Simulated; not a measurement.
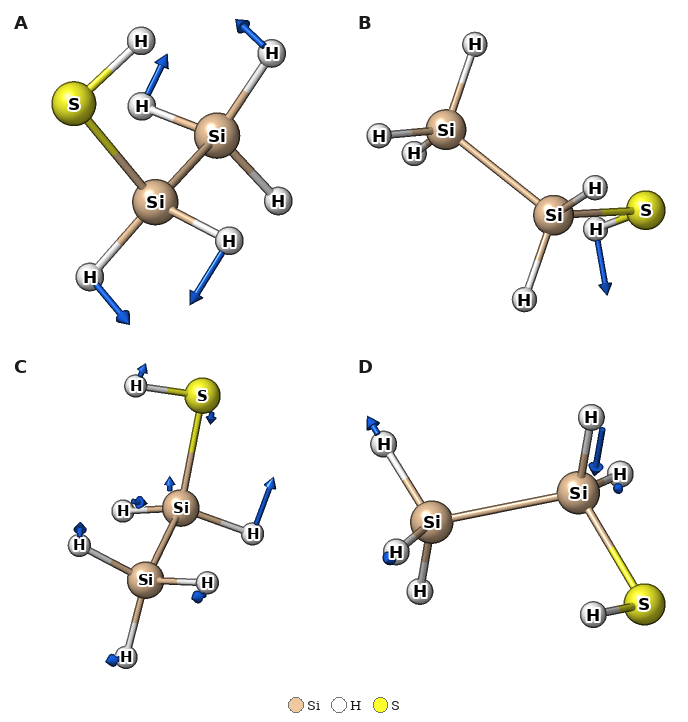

4 normal modes of one molecule or complex, as arrows. Harmonic vibrations computed with RKS PBE0-D4/def2-TZVP at a stationary point of the same level.

Match the panels to the wavenumbers 180 cm⁻¹, 517 cm⁻¹, 926 cm⁻¹, 2202 cm⁻¹.

Answer. A: 926 cm⁻¹, H–Si–H bending
B: 180 cm⁻¹, a torsion or out-of-plane motion in which bond lengths and bond angles hardly change
C: 517 cm⁻¹
D: 2202 cm⁻¹, Si–H stretching

A run of the PBE0-D4/def2-TZVP vibrational analysis behind this (9 atoms in its input) took 61 s of wall time on 4 threads of Arm Neoverse V1. The host was shared, and the program was a development build.
